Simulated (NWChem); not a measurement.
**Geometry relaxation of F2 (part 1 of 2)**

The run: geometry relaxation of F2. Method and program: M06-HF/x2c-SVPall-2c, RKS, dispersion D3(0), DKH3 (NWChem 7.3.0).

The geometry comes from this level: PBE0-D4/def2-TZVP.

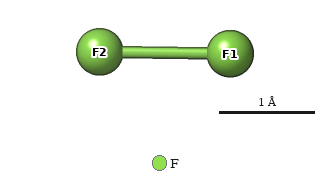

Figure 1. The structure as given in the input (ball-and-stick view, seen at a tilt; atoms are numbered from 1 in the order of the input). Bond lengths as drawn: F–F 1.38 Å.

Input file:
```
START f2
memory total 2200 mb

GEOMETRY units atomic noautosym
F  -1.10341108  0.40137783 -0.55746921
F   1.10341108 -0.40137783  0.55746921
END

BASIS spherical
F library x2c-SVPall-2c
END

RELATIVISTIC
douglas-kroll dk3
END

DFT
xc m06-hf
disp vdw 3
grid medium
direct
print low
END

DRIVER
maxiter 50
END

TASK dft optimize
```

Run on 1 thread of Intel Xeon @ 2.90GHz (Ice Lake), 192 GiB of memory available, shared host.

Launch command:
```bash
nwchem f2.nw > f2.out
```

The program's output:
```
Northwest Computational Chemistry Package (NWChem) 7.3.0
             --------------------------------------------------------

           Job information
           ---------------

    nwchem branch   = 7.3.0
    use scalapack   = T
    input           = f2.nw
    prefix          = f2.
    data base       = ./f2.db
    status          = startup
    nproc           =        1

           Memory information
           ------------------

    heap     =     72089598 doubles =      550.0 Mbytes
    stack    =     72089595 doubles =      550.0 Mbytes
    global   =    144179200 doubles =     1100.0 Mbytes (distinct from heap & stack)
    total    =    288358393 doubles =     2200.0 Mbytes
    verify   = yes
    hardfail = no

           Directory information
           ---------------------

  0 permanent = .
  0 scratch   = .

                                NWChem Input Module
                                -------------------

          ------
          auto-z
          ------
     1 autoz failed with cvr_scaling = 1.2 changing to 1.3
  no constraints, skipping    0.0000000000000000
  no constraints, skipping    0.0000000000000000

                             Geometry "geometry" -> ""
                             -------------------------

 Output coordinates in a.u. (scale by  1.000000000 to convert to a.u.)

  No.       Tag          Charge          X              Y              Z
 ---- ---------------- ---------- -------------- -------------- --------------
    1 F                    9.0000    -1.10341108     0.40137783    -0.55746921
    2 F                    9.0000     1.10341108    -0.40137783     0.55746921

      Atomic Mass
      -----------

      F                 18.998400

 Effective nuclear repulsion energy (a.u.)      31.1594508052

            Nuclear Dipole moment (a.u.)
            ----------------------------
        X                 Y               Z
 ---------------- ---------------- ----------------
     0.0000000000     0.0000000000     0.0000000000

                                Z-matrix (autoz)
                                --------

 Units are Angstrom for bonds and degrees for angles

      Type          Name      I     J     K     L     M      Value
      ----------- --------  ----- ----- ----- ----- ----- ----------
    1 Stretch                  1     2                       1.37561

            XYZ format geometry
            -------------------
     2
 geometry
 F                    -0.58390004     0.21240002    -0.29500002
 F                     0.58390004    -0.21240002     0.29500002

                      Basis "ao basis" -> "" (spherical)
                      -----
  [basis functions not shown]

 Summary of "ao basis" -> "" (spherical)
 ------------------------------------------------------------------------------
       Tag                 Description            Shells   Functions and Types
 ---------------- ------------------------------  ------  ---------------------
 F                       x2c-SVPall-2c               6       14   3s2p1d

Douglas-Kroll integrals are switched on !

Integrals for the no-pair equation with
Douglas-Kroll Hamiltonian correct to third order in the external potential
will be computed (3rd-order Douglas-Kroll).

                           NWChem Geometry Optimization
                           ----------------------------

  no constraints, skipping    0.0000000000000000
 maximum gradient threshold         (gmax) =   0.000450
 rms gradient threshold             (grms) =   0.000300
 maximum cartesian step threshold   (xmax) =   0.001800
 rms cartesian step threshold       (xrms) =   0.001200
 fixed trust radius                (trust) =   0.300000
 maximum step size to saddle      (sadstp) =   0.100000
 energy precision                  (eprec) =   5.0D-06
 maximum number of steps          (nptopt) =   50
 initial hessian option           (inhess) =    0
 line search option               (linopt) =    1
 hessian update option            (modupd) =    1
 saddle point option              (modsad) =    0
 initial eigen-mode to follow     (moddir) =    0
 initial variable to follow       (vardir) =    0
 follow first negative mode     (firstneg) =    T
 apply conjugacy                    (opcg) =    F
 source of zmatrix                         =   autoz

          -------------------
          Energy Minimization
          -------------------

 Names of Z-matrix variables
    1

 Variables with the same non-blank name are constrained to be equal

 Using diagonal initial Hessian
 Scaling for Hessian diagonals: bonds = 1.00  angles = 0.25  torsions = 0.10

          --------
          Step   0
          --------

                         Geometry "geometry" -> "geometry"
                         ---------------------------------

 Output coordinates in a.u. (scale by  1.000000000 to convert to a.u.)

  No.       Tag          Charge          X              Y              Z
 ---- ---------------- ---------- -------------- -------------- --------------
    1 F                    9.0000    -1.10341108     0.40137783    -0.55746921
    2 F                    9.0000     1.10341108    -0.40137783     0.55746921

      Atomic Mass
      -----------

      F                 18.998400

 Effective nuclear repulsion energy (a.u.)      31.1594508052

            Nuclear Dipole moment (a.u.)
            ----------------------------
        X                 Y               Z
 ---------------- ---------------- ----------------
     0.0000000000     0.0000000000     0.0000000000

                                 NWChem DFT Module
                                 -----------------

  Caching 1-el integrals
   Time after variat. SCF:      0.6
   Time prior to 1st pass:      0.6

           Memory utilization after 1st SCF pass:
           Heap Space remaining (MW):       38.32            38323822
          Stack Space remaining (MW):       72.09            72089332

   convergence    iter        energy       DeltaE   RMS-Dens  Diis-err    time
 ---------------- ----- ----------------- --------- --------- ---------  ------
 d= 0,ls=0.0,diis     1   -199.4221864902 -2.31D+02  9.84D-03  3.44D-01     0.9
 d= 0,ls=0.0,diis     2   -199.4448863778 -2.27D-02  3.29D-03  5.05D-02     1.2
 d= 0,ls=0.0,diis     3   -199.4483006489 -3.41D-03  5.19D-04  6.31D-04     1.5
 d= 0,ls=0.0,diis     4   -199.4483698021 -6.92D-05  1.58D-04  4.87D-05     2.0
 d= 0,ls=0.0,diis     5   -199.4483738985 -4.10D-06  8.74D-06  1.46D-07     2.4
 d= 0,ls=0.0,diis     6   -199.4483739149 -1.64D-08  5.13D-07  3.66D-10     2.6

         Total DFT energy =     -199.448373914919
      One electron energy =     -340.123370624688
           Coulomb energy =      130.259128536571
    Exchange-Corr. energy =      -20.743582615275
 Nuclear repulsion energy =       31.159450805153

    Dispersion correction =       -0.000000016681

 Numeric. integr. density =       18.000000355681

     Total iterative time =      2.0s

                              Douglas-Kroll gradients
                              -----------------------

            The Douglas-Kroll correction to the gradient is
            computed numerically and added to the analytical
            non-relativistic gradients.

                         NWChem Numerical Gradients Module
                         ---------------------------------

 No. of totally-symmetric internal modes =   1

 Finite difference step  1.00000D-02
 Use five point formula F

 step     1 energy          -0.18055453
 step    -1 energy          -0.18055105
            gradient        -0.000174

                         DOUGLAS-KROLL CORRECTION TO ENERGY GRADIENTS

    atom               coordinates                        gradient
                 x          y          z           x          y          z
   1 F      -1.103411   0.401378  -0.557469    0.000104  -0.000038   0.000053
   2 F       1.103411  -0.401378   0.557469   -0.000104   0.000038  -0.000053

                         DFT ENERGY GRADIENTS

    atom               coordinates                        gradient
                 x          y          z           x          y          z
   1 F      -1.103411   0.401378  -0.557469   -0.024987   0.009089  -0.012624
   2 F       1.103411  -0.401378   0.557469    0.024987  -0.009089   0.012624

  no constraints, skipping    0.0000000000000000

@ ---- ---------------- -------- -------- -------- -------- -------- --------
@    0    -199.44837391  0.0D+00  0.02943  0.02943  0.00000  0.00000      3.2

                                Z-matrix (autoz)
                                --------

 Units are Angstrom for bonds and degrees for angles

      Type          Name      I     J     K     L     M      Value     Gradient
      ----------- --------  ----- ----- ----- ----- ----- ---------- ----------
    1 Stretch                  1     2                       1.37561    0.02943

  no constraints, skipping    0.0000000000000000
  no constraints, skipping    0.0000000000000000
  no constraints, skipping    0.0000000000000000

                                 NWChem DFT Module
                                 -----------------

  Caching 1-el integrals
   Time after variat. SCF:      3.4
   Time prior to 1st pass:      3.4

           Memory utilization after 1st SCF pass:
           Heap Space remaining (MW):       38.32            38323822
          Stack Space remaining (MW):       72.09            72089332

   convergence    iter        energy       DeltaE   RMS-Dens  Diis-err    time
 ---------------- ----- ----------------- --------- --------- ---------  ------
 d= 0,ls=0.0,diis     1   -199.4457022696 -2.32D+02  2.47D-03  1.95D-02     3.7
 d= 0,ls=0.0,diis     2   -199.4478252660 -2.12D-03  8.87D-04  9.94D-04     4.0
 d= 0,ls=0.0,diis     3   -199.4479734875 -1.48D-04  1.90D-04  1.57D-04     4.2
 d= 0,ls=0.0,diis     4   -199.4479876427 -1.42D-05  5.10D-05  4.09D-06     4.5
 d= 0,ls=0.0,diis     5   -199.4479882463 -6.04D-07  5.92D-06  5.51D-08     4.8

         Total DFT energy =     -199.447988246349
      One electron energy =     -343.174132211017
           Coulomb energy =      131.793581186363
    Exchange-Corr. energy =      -20.791580297394
 Nuclear repulsion energy =       32.724143086964

    Dispersion correction =       -0.000000011264

 Numeric. integr. density =       17.999997585481

     Total iterative time =      1.3s

 Line search:
     step= 1.00 grad=-3.7D-03 hess= 4.0D-03 energy=   -199.447988 mode=bracket
 new step= 0.45                   predicted energy=   -199.449201
  no constraints, skipping    0.0000000000000000
  no constraints, skipping    0.0000000000000000
  no constraints, skipping    0.0000000000000000

          --------
          Step   1
          --------

                         Geometry "geometry" -> "geometry"
                         ---------------------------------

 Output coordinates in a.u. (scale by  1.000000000 to convert to a.u.)

  No.       Tag          Charge          X              Y              Z
 ---- ---------------- ---------- -------------- -------------- --------------
    1 F                    9.0000    -1.07954718     0.39269708    -0.54541261
    2 F                    9.0000     1.07954718    -0.39269708     0.54541261

      Atomic Mass
      -----------

      F                 18.998400
```

The NWChem run behind this (2 atoms in its input) needed 9.3 s of wall time on one thread of Intel Xeon Platinum 8375C (Ice Lake). The machine was shared with other jobs, which can slow a run.
